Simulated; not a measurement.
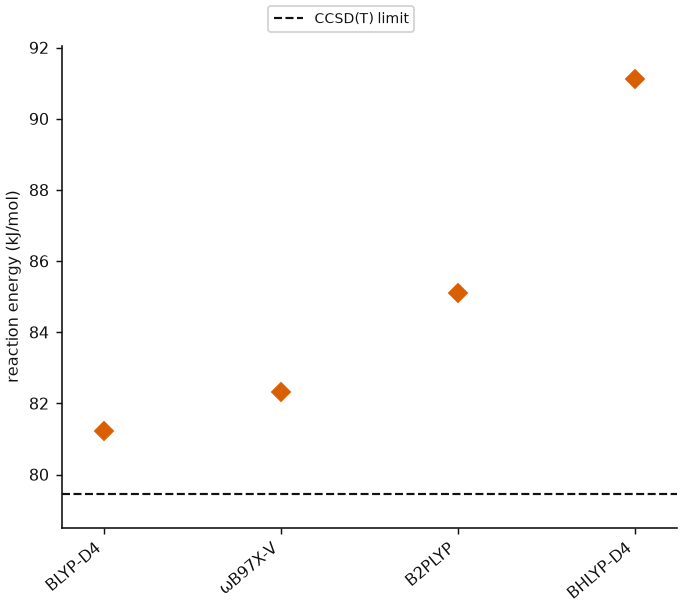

Electronic reaction energy of GeH₂Br₂ ([Br][GeH2][Br]) + BH₃ (B) → BGeH₄Br ([BH2][GeH2][Br]) + HBr (Br) (SMILES in brackets) at several levels (functionals in def2-TZVPP unless a basis is named), isolated molecules at PBE0-D4 triple-zeta geometries, minima by their frequencies, no zero-point or thermal terms. The line is frozen-core CCSD(T) at the basis limit (MP2 extrapolated from triple and quadruple zeta, plus CCSD(T) less MP2 in a smaller set). B2PLYP holds a correlation term that converges slowly with the basis, so part of the distance to the limit is basis error. No dispersion term is added to B2PLYP.

**What range do the values span, the line included?**

From 79.4 kJ/mol (CCSD(T) limit) to 91.1 kJ/mol (BHLYP-D4).

**What do zero-point energy and temperature add?**

Zero-point change −4.3 kJ/mol; at 298.15 K and 1 bar the CCSD(T) limit plus thermal terms gives an enthalpy of reaction of 76.0 and a free energy of 71.0 kJ/mol (harmonic PBE0-D4 modes, ideal gas).

Caveats: no scalar relativity up to krypton; outer-core shells are correlated without core-valence functions, which makes the correlated values less sure.
